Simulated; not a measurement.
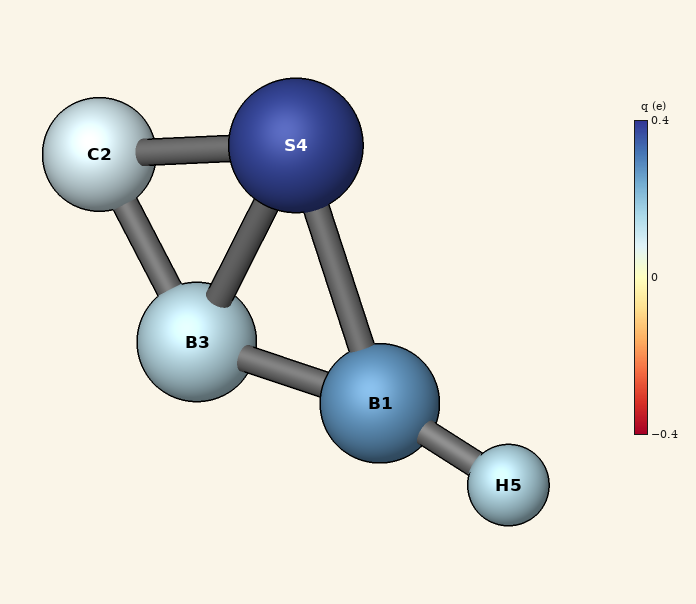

Atoms are coloured by their Mulliken charges. State: charge +1, singlet. The geometry was computed by an optimisation with PBE-D4/def2-SVP. No frequency run is at hand to confirm it as a minimum. Properties computed with RKS PBE-D4/def2-SVP.

List the Mulliken charges.

```
atom  value (e)
  B1       0.27
  C2       0.09
  B3       0.13
  S4       0.38
  H5       0.14
```

Mulliken values depend strongly on the basis set and can even reverse the polarity of a bond.

The run behind this (5 atoms in its input) took 10 s of wall time on 2 threads of Arm Neoverse V2. The host was shared with other jobs. The program was a development build.
